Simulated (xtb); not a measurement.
## Frequency calculation of C₂HN₂Si (charge −1) (part 1 of 2)

- system: C₂HN₂Si, charge −1
- method: GFN2-xTB, GBSA solvent cs2 (xtb 6.7.1)

The geometry was optimised with GFN2-xTB/GBSA(cs2).

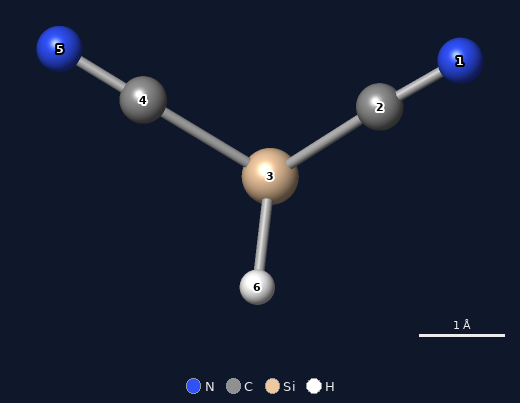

Figure 1. The structure as given in the input (ball-and-stick view, seen at a tilt; atoms are numbered from 1 in the order of the input). Bond lengths as drawn: C–N 1.16 Å, C–Si 1.84 Å and H–Si 1.49 Å.

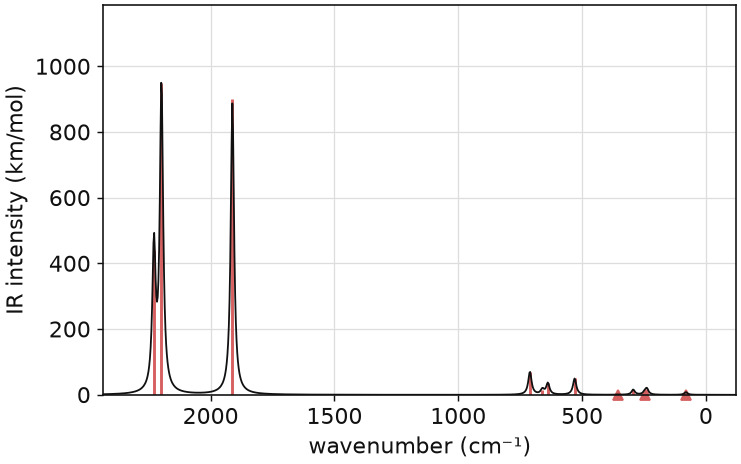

Figure 2. Harmonic infrared spectrum, unscaled: sticks (degenerate modes added up, dark ones marked on the axis) with a Lorentzian envelope of 16 cm⁻¹ full width, scaled to the tallest stick. 12 modes from 81 to 2229 cm⁻¹, none imaginary. The strongest line is at 2199 cm⁻¹ (950 km/mol). All modes, in cm⁻¹ (km/mol): 81 (8.1), 239 (18.5), 247 (6.9), 294 (15.8), 355 (0.8), 530 (50), 638 (35), 660 (15.8), 711 (71), 1912 (902), 2199 (950), 2229 (440).

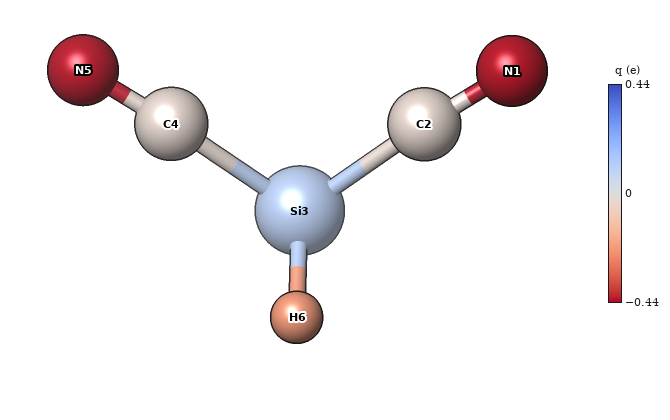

Figure 3. Mulliken charges, as the colour of each atom (ball-and-stick view, seen on its broad side; atoms are numbered from 1 in the order of the input). By element: N −0.42, C −0.03, Si +0.12 and H −0.21 e.

The input and output of the run follow.

The input (input.xyz):
```
6
start
N      1.05408300    -2.17808600     0.89627500
C      0.61078000    -1.12420200     0.69318400
Si    -0.42270500     0.39959200     0.69252200
C     -0.68439800     0.63770200    -1.11436900
N     -1.14077800     0.80861500    -2.16837700
H      0.58302900     1.45637900     1.00077400
```

Command:
```bash
xtb input.xyz --hess --molden --chrg -1 --uhf 0 --gbsa cs2 --gfn 2 > out.txt 2> xtb.err
```

Log:
```
* xtb version 6.7.1
   ID    Z sym.   atoms
    1    7 N      1, 5
    2    6 C      2, 4
    3   14 Si     3
    4    1 H      6

           -------------------------------------------------
          |                Calculation Setup                |
           -------------------------------------------------

          program call               : xtb input.xyz --hess --molden --chrg -1 --uhf 0 --gbsa cs2 --gfn 2
          coordinate file            : input.xyz
          omp threads                :                     1

           -------------------------------------------------
          |                 G F N 2 - x T B                 |
           -------------------------------------------------

      * Hamiltonian:
        H0-scaling (s, p, d)           1.850000    2.230000    2.230000
        zeta-weighting                 0.500000
      * Dispersion:
        s8                             2.700000
        a1                             0.520000
        a2                             5.000000
        s9                             5.000000
      * Repulsion:
        kExp                           1.500000    1.000000
        rExp                           1.000000
      * Coulomb:
        alpha                          2.000000
        third order                    shell-resolved
        anisotropic                    true
        a3                             3.000000
        a5                             4.000000
        cn-shift                       1.200000
        cn-exp                         4.000000
        max-rad                        5.000000

      * Solvation model:               GBSA
        Solvent                        cs2
        Parameter file                 internal GFN2-xTB/GBSA
        Dielectric constant                2.6400E+00
        Reference state                gsolv [1 M gas/solution]
        Free energy shift                  4.4792E-03 Eh       2.8107E+00 kcal/mol
        Temperature                        2.9815E+02 K
        Density                            1.2600E+00 kg/L
        Solvent mass                       7.6140E+01 g/mol
        Interaction kernel             Still
        Born radius scaling (c1)           1.4064E+00
        Born radii integrator          GBOBC
        Born offset                        1.6537E-03 a0       3.1251E-03 AA
        H-bond correction              false
        Ion screening                  false
        Surface tension                    1.0000E-05 Eh       1.5569E+01 dyn/cm
        Grid points                               230 per atom

          ...................................................
          :                      SETUP                      :
          :.................................................:
          :  # basis functions                  27          :
          :  # atomic orbitals                  26          :
          :  # shells                           12          :
          :  # electrons                        24          :
          :  max. iterations                   250          :
          :  Hamiltonian                  GFN2-xTB          :
          :  restarted?                      false          :
          :  GBSA solvation                   true          :
          :  PC potential                    false          :
          :  electronic temp.          300.0000000     K    :
          :  accuracy                    1.0000000          :
          :  -> integral cutoff          0.2500000E+02      :
          :  -> integral neglect         0.1000000E-07      :
          :  -> SCF convergence          0.1000000E-05 Eh   :
          :  -> wf. convergence          0.1000000E-03 e    :
          :  Broyden damping             0.4000000          :
          :  net charge                         -1          :
          :  unpaired electrons                  0          :
          ...................................................

 iter      E             dE          RMSdq      gap      omega  full diag
   1    -12.6652708 -0.126653E+02  0.107E+01    2.61       0.0  T
   2    -12.6804311 -0.151603E-01  0.690E+00    2.05       1.0  T
   3    -12.6370447  0.433864E-01  0.488E+00    2.28       1.0  T
   4    -12.7101461 -0.731014E-01  0.130E+00    2.17       1.0  T
   5    -12.7133777 -0.323159E-02  0.669E-01    2.08       1.0  T
   6    -12.7136914 -0.313666E-03  0.186E-01    2.16       1.0  T
   7    -12.7137099 -0.185860E-04  0.126E-01    2.16       1.0  T
   8    -12.7137232 -0.132570E-04  0.244E-02    2.15       1.7  T
   9    -12.7137233 -0.588587E-07  0.749E-03    2.15       5.5  T
  10    -12.7137234 -0.146308E-06  0.298E-03    2.15      13.7  T
  11    -12.7137234 -0.396962E-08  0.783E-04    2.15      52.2  T
  12    -12.7137234 -0.206812E-08  0.341E-04    2.15     119.9  T

   *** convergence criteria satisfied after 12 iterations ***

         #    Occupation            Energy/Eh            Energy/eV
      -------------------------------------------------------------
         1        2.0000           -0.5814734             -15.8227
       ...           ...                  ...                  ...
         6        2.0000           -0.3757087             -10.2236
         7        2.0000           -0.3721876             -10.1277
         8        2.0000           -0.3718298             -10.1180
         9        2.0000           -0.3691916             -10.0462
        10        2.0000           -0.3153179              -8.5802
        11        2.0000           -0.3005837              -8.1793
        12        2.0000           -0.2264791              -6.1628 (HOMO)
        13                         -0.1475113              -4.0140 (LUMO)
        14                         -0.1413204              -3.8455
        15                         -0.1215732              -3.3082
        16                         -0.1209422              -3.2910
        17                         -0.0498539              -1.3566
       ...                                ...                  ...
        26                          1.1381725              30.9712
      -------------------------------------------------------------
                  HL-Gap            0.0789678 Eh            2.1488 eV
             Fermi-level           -0.1869952 Eh           -5.0884 eV

 SCC (total)                   0 d,  0 h,  0 min,  0.006 sec
 SCC setup                      ...        0 min,  0.000 sec (  3.563%)
 Dispersion                     ...        0 min,  0.000 sec (  0.607%)
 classical contributions        ...        0 min,  0.000 sec (  0.226%)
 integral evaluation            ...        0 min,  0.001 sec ( 13.244%)
 iterations                     ...        0 min,  0.003 sec ( 54.186%)
 molecular gradient             ...        0 min,  0.001 sec ( 25.539%)
 printout                       ...        0 min,  0.000 sec (  1.746%)

         :::::::::::::::::::::::::::::::::::::::::::::::::::::
         ::                     SUMMARY                     ::
         :::::::::::::::::::::::::::::::::::::::::::::::::::::
         :: total energy             -12.488236507458 Eh    ::
         :: total w/o Gsasa/hb       -12.482572377165 Eh    ::
         :: gradient norm              0.000068960403 Eh/a0 ::
         :: HOMO-LUMO gap              2.148822114579 eV    ::
         ::.................................................::
         :: SCC energy               -12.713722074199 Eh    ::
         :: -> isotropic ES            0.130366252835 Eh    ::
         :: -> anisotropic ES          0.005472056814 Eh    ::
         :: -> anisotropic XC          0.023896732175 Eh    ::
         :: -> dispersion             -0.004877492452 Eh    ::
         :: -> Gsolv                  -0.060368150829 Eh    ::
         ::    -> Gelec               -0.054704020536 Eh    ::
         ::    -> Gsasa               -0.010143301709 Eh    ::
         ::    -> Ghb                  0.000000000000 Eh    ::
         ::    -> Gshift               0.004479171415 Eh    ::
         :: repulsion energy           0.225485566741 Eh    ::
         :: add. restraining           0.000000000000 Eh    ::
         :: total charge              -1.000000000000 e     ::
         :::::::::::::::::::::::::::::::::::::::::::::::::::::

           -------------------------------------------------
          |                Numerical Hessian                |
           -------------------------------------------------
step length          :   0.00500
SCC accuracy         :   0.30000
Hessian scale factor :   1.00000
frozen atoms in %    :   0.00000    0
RMS gradient         :   0.00007
estimated CPU  time      0.00 min

writing file <hessian>.

 projected vibrational frequencies (cm⁻¹)
eigval :       -0.00    -0.00     0.00     0.00     0.00     0.00
eigval :       80.55   238.62   247.39   293.55   355.05   530.15
eigval :      638.31   660.12   710.76  1912.17  2198.58  2228.90
           -------------------------------------------------
          |                Property Printout                |
           -------------------------------------------------

    * Orbital Energies and Occupations
```

Time and hardware: the xtb run behind this (6 atoms in its input) took 0.21 s (wall time) on one thread of Intel Xeon Platinum 8259CL (Skylake/Cascade Lake). The host was shared, so the time is rough.
